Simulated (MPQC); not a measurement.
# MP2/def2-TZVPP run of NOF (SMILES O=NF)

Aim: the energy change on altering one bond length of NOF at MP2/def2-TZVPP, from 2 runs. 

The calculation is run with MPQC 2.3.1.

### Step 1. The system as given

The species is NOF (3 atoms), meant as a singlet with charge 0. SMILES: `O=NF`. Geometry: relaxed at PBE0-D4/def2-TZVP.

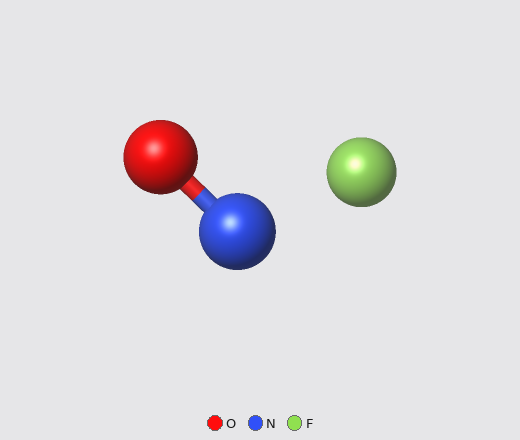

Viewed from a chosen angle; oxygen red, nitrogen blue, fluorine green.

### Step 2. The energy at MP2/def2-TZVPP

input.in reads:

```
% FNO
molecule<Molecule>: (
    symmetry = c1
    unit = angstrom
    { atoms geometry } = {
        O  [ 0.868350     0.242970     0.504740 ]
        N  [ 0.148930    -0.482540     0.029910 ]
        F  [ -1.017290     0.239580    -0.534650 ]
    }
)
basis<GaussianBasisSet>: (
    name = "def2-TZVPP"
    molecule = $:molecule
    basisdir = "."
    puream = yes
)
mpqc: (
    checkpoint = no
    savestate = no
    restart = no
    do_energy = yes
    do_gradient = no
    optimize = no
    mole<MBPT2>: (
        molecule = $:molecule
        basis = $:basis
        memory = 1000000000
        method = mp
        nfzc = 3
        reference<CLHF>: (
            molecule = $:molecule
            basis = $:basis
            total_charge = 0
            memory = 1000000000
            print_evals = yes
            maxiter = 120
            value_accuracy = 1e-08
            guess_wavefunction<CLHF>: (
                molecule = $:molecule
                total_charge = 0
                memory = 1000000000
                value_accuracy = 1e-3
                basis<GaussianBasisSet>: (
                    name = "STO-3G"
                    molecule = $:molecule
                )
            )
        )
    )
)
```

The basis set def2-TZVPP is read from a file made from the Basis Set Exchange's data (not shown).

On the command line:

```console
mpqc input.in > input.out
```

What it wrote:

```text
MPQC: Massively Parallel Quantum Chemistry
[...]
      CLSCF::init: total charge = 0
[...]
      nbasis = 15
[...]
      iter     1 energy = -224.7482568168 delta = 5.87073e-01
[...]
  LUMO is    13   A =   0.059938
  total scf energy = -228.7216465060
[...]
  MP2 correlation energy [au]:         -0.691551670039
  MP2 energy [au]:                   -229.413198175990
Value of the MolecularEnergy: -229.4131981760
[...]
        symmetry = c1
[...]
```

Run time: 19 s. Hardware: 1 thread of Arm Neoverse V1, shared host; peak memory 0.49 GiB.

### Step 3. The distorted shape

mol.in reads:

```
molecule<Molecule>: (
  symmetry = c1
  unit = angstrom
  { atoms geometry } = {
    O  [ 1.801337 -0.334733 0.956393 ]
    N  [ 1.081917 -1.060243 0.481563 ]
    F  [ -1.017290 0.239580 -0.534650 ]
  }
)
basis<GaussianBasisSet>: (
  name = "def2-TZVPP"
  molecule = $:molecule
  basisdir = "."
  puream = yes
)
mpqc: (
  checkpoint = no
  savestate = no
  restart = no
  do_energy = yes
  do_gradient = no
  optimize = no
  mole<MBPT2>: (
    molecule = $:molecule
    basis = $:basis
    memory = 1000000000
    method = mp
    nfzc = 3
    reference<CLHF>: (
      molecule = $:molecule
      basis = $:basis
      total_charge = 0
      memory = 1000000000
      print_evals = yes
      maxiter = 120
      value_accuracy = 1e-08
      guess_wavefunction<CLHF>: (
        molecule = $:molecule
        total_charge = 0
        memory = 1000000000
        value_accuracy = 1e-3
        basis<GaussianBasisSet>: (
          name = "STO-3G"
          molecule = $:molecule
        )
      )
    )
  )
)
```

The basis set def2-TZVPP is read from a file made from the Basis Set Exchange's data (not shown).

On the command line:

```console
mpqc mol.in > mol.out
```

What it wrote:

```text
MPQC: Massively Parallel Quantum Chemistry
[...]
      CLSCF::init: total charge = 0
[...]
      nbasis = 15
[...]
      iter     1 energy = -224.6908120428 delta = 5.95885e-01
[...]
  LUMO is    13   A =  -0.090045
  total scf energy = -228.5955032773
[...]
  MP2 correlation energy [au]:         -0.721804939525
  MP2 energy [au]:                   -229.317308216869
Value of the MolecularEnergy: -229.3173082169
[...]
        symmetry = c1
[...]
```

Run time: 15 s. Hardware: 1 thread of Arm Neoverse V1, shared host; peak memory 0.49 GiB.

### Step 4. Summary of results

At MP2/def2-TZVPP, 3 core orbitals frozen:

| quantity | value |
| --- | --- |
| first shape: total energy | -229.41320 Eh |
| first shape: HOMO energy (Hartree–Fock orbitals) | -14.00 eV |
| first shape: LUMO energy (Hartree–Fock orbitals) | 1.63 eV |
| first shape: HOMO–LUMO gap (Hartree–Fock orbitals) | 15.63 eV |
| first shape: correlation energy (3 core orbitals frozen) | -691.6 mEh |
| distorted shape: total energy | -229.31731 Eh |
| distorted shape: HOMO energy (Hartree–Fock orbitals) | -10.29 eV |
| distorted shape: LUMO energy (Hartree–Fock orbitals) | -2.45 eV |
| distorted shape: HOMO–LUMO gap (Hartree–Fock orbitals) | 7.84 eV |
| distorted shape: correlation energy (3 core orbitals frozen) | -721.8 mEh |
| energy change with the N2–F3 bond stretched from 1.483 to 2.670 Å | 2.609 eV |

What this shows: One bond (distorted shape) is far stretched, which a spin-restricted single reference describes badly; perturbation theory on it can break down and give far too much correlation. With the N2–F3 bond stretched from 1.483 to 2.670 Å the energy rises by 2.61 eV (252 kJ/mol). The first shape isn't relaxed at this level, so the change isn't measured from a minimum. A restricted reference can't describe the breaking bond well at this length.
